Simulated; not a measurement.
# Work function of Pb(210)

A slab of Pb(210) between vacuum on both sides (PBE-D3(BJ), 14 × 12 k-points in the plane). The curve is the electrostatic potential energy of an electron, averaged over planes parallel to the surface; zero is the Fermi level.

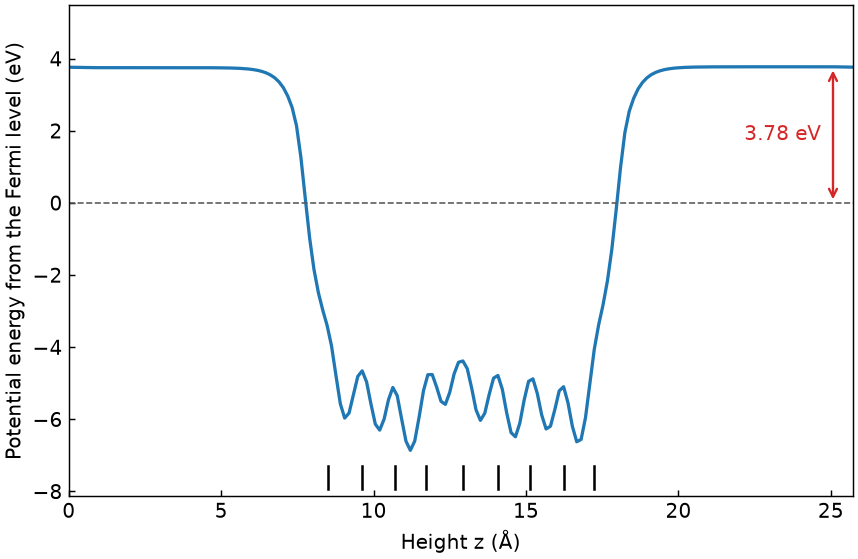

Away from the slab the potential is flat, and its height above the Fermi level is the work function: 3.78 eV on the upper face and 3.75 eV on the lower one. The ticks at the foot mark the nine atomic layers, 8.7 Å from the first to the last. Near the lower face the layers keep the bulk's spacing, near the upper one they are relaxed. Near the atoms the curve depends on how their cores are smoothed; only its flat parts count here.

Unless a measurement is named, the values are calculated.

Run time: 3.8 min on 4 threads of Arm Neoverse V1, shared host (SCF and DOS, PBE-D3(BJ), Pb, 9 atoms, k-mesh 14×12×1, cutoff 420 eV).
